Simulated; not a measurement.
# The crystal structure of ZnSnSb₂

ZnSnSb₂ (space group R3̄m, No. 166); a = 4.224 Å and c = 20.340 Å. Cell and atoms were relaxed with PBE.

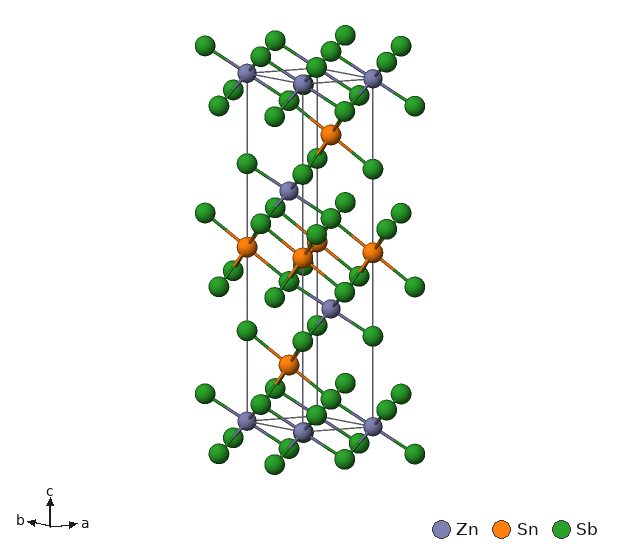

The frame is the conventional cell. Atoms beyond the cell are drawn where they complete the neighbours of those inside.

**By how many Sb atoms is Zn surrounded, and in which shape?** Six Sb, at the corners of an octahedron, 2.86 Å away.

**How many Sb atoms surround each Sn, and how are they arranged?** Six Sb, at the corners of an octahedron, 3.09 Å away.

This arrangement was built for the calculation; it isn't taken from a measured crystal.

Cost of the run (cell relaxation, PBE, ZnSnSb2, 4 atoms, k-mesh 12×12×12, cutoff 420 eV): 2.7 min of wall time on 2 threads of Intel Xeon Platinum 8175M at 2.50GHz (Skylake/Cascade Lake), shared host.
